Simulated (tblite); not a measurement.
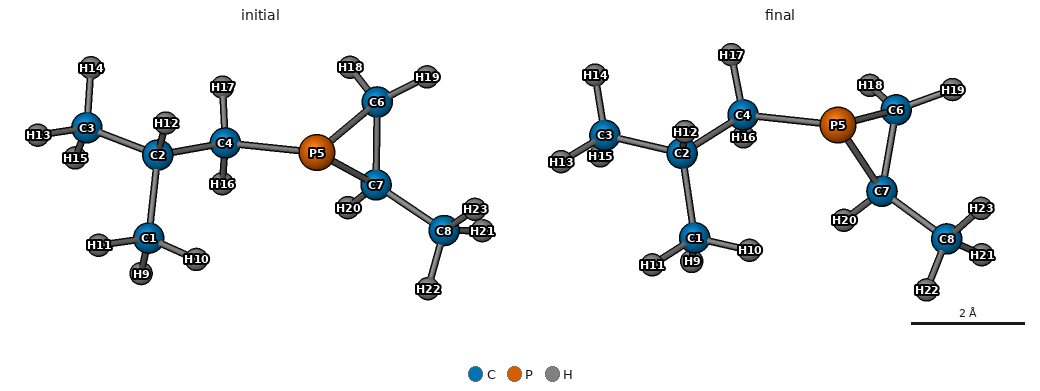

The structure of C$_{7}$H$_{15}$P before (left) and after (right) a relaxation, at one scale.

A ball-and-stick model, seen at a tilt.

All numbers below come from GFN2-xTB geometry optimisation, gas phase (tblite). 

Summarise the run.

Answer. After 176 geometry steps the energy has fallen by 13.5 kJ/mol. The atom that moves furthest after the best rigid fit is H16 (0.84 Å). By element the largest moves are H 0.84 Å, C 0.58 Å, P 0.49 Å. Among the contacts that change: P5–C7 1.831 → 1.855 Å, C1–H11 1.106 → 1.088 Å, C6–C7 1.489 → 1.505 Å, C1–C2 1.540 → 1.525 Å. Bond angles that change, for instance: C8–C7–H20 110.4° → 113.5°, C7–C8–H23 113.1° → 110.4°, C6–C7–H20 118.5° → 116.1°. Among other motions, torsion angles change about C4–P5 by about 45°. Cost: 1.2 s on 1 thread of Arm Neoverse V2, on a shared host.
